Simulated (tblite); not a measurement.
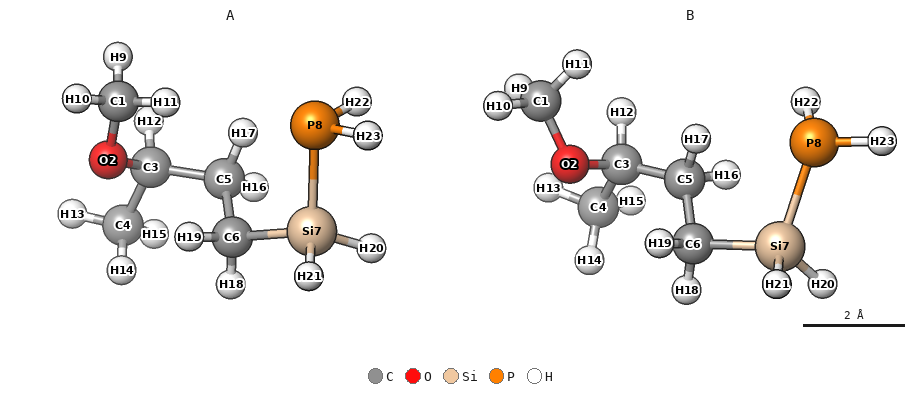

Two geometries of C5H15OPSi, drawn at one scale. One is the start of a relaxation, the other its converged end. A ball-and-stick model, seen at a tilt.

Level of theory: tblite, GFN2-xTB geometry optimisation, gas phase. 

Q: Which one is relaxed?

A: Structure A is the relaxed one. The largest move after the best rigid fit is that of H9, 1.58 Å. By element the largest moves are H 1.58 Å, P 0.97 Å, C 0.88 Å, Si 0.35 Å, O 0.22 Å. Some distances before and after: C3–C5 1.450 → 1.540 Å, P8–H23 1.451 → 1.381 Å, P8–H22 1.440 → 1.383 Å, C5–C6 1.473 → 1.528 Å. Among the angles between lasting bonds that change: H22–P8–H23 113.4° → 92.1°, Si7–P8–H22 112.5° → 95.7°, Si7–P8–H23 111.0° → 95.2°. Among other motions, groups turn about O2–C3 by about 50°, C5–C6 by about 25°. The energy falls by 141.0 kJ/mol in 188 geometry steps. The run took 1.9 s on 1 thread of Arm Neoverse V1, with other jobs on the host.
